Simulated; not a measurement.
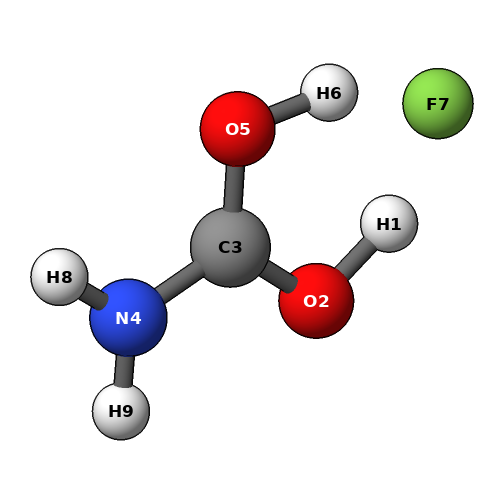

The questions are on Mulliken charges. Geometry: start. Method: RKS PBE0-D4/def2-SVP.

Give the Mulliken charges atom by atom.

| atom | value (e) |
| --- | --- |
| H1 | 0.29 |
| O2 | −0.26 |
| C3 | 0.27 |
| N4 | −0.14 |
| O5 | −0.26 |
| H6 | 0.29 |
| F7 | −0.51 |
| H8 | 0.17 |
| H9 | 0.17 |

Mulliken values depend strongly on the basis set and can even reverse the polarity of a bond.

Run time: a run of the PBE0-D4/def2-SVP calculation behind this (9 atoms in its input) took 40 s of wall time on 4 threads of Arm Neoverse V1. The host was shared with other jobs. The program was a development build.
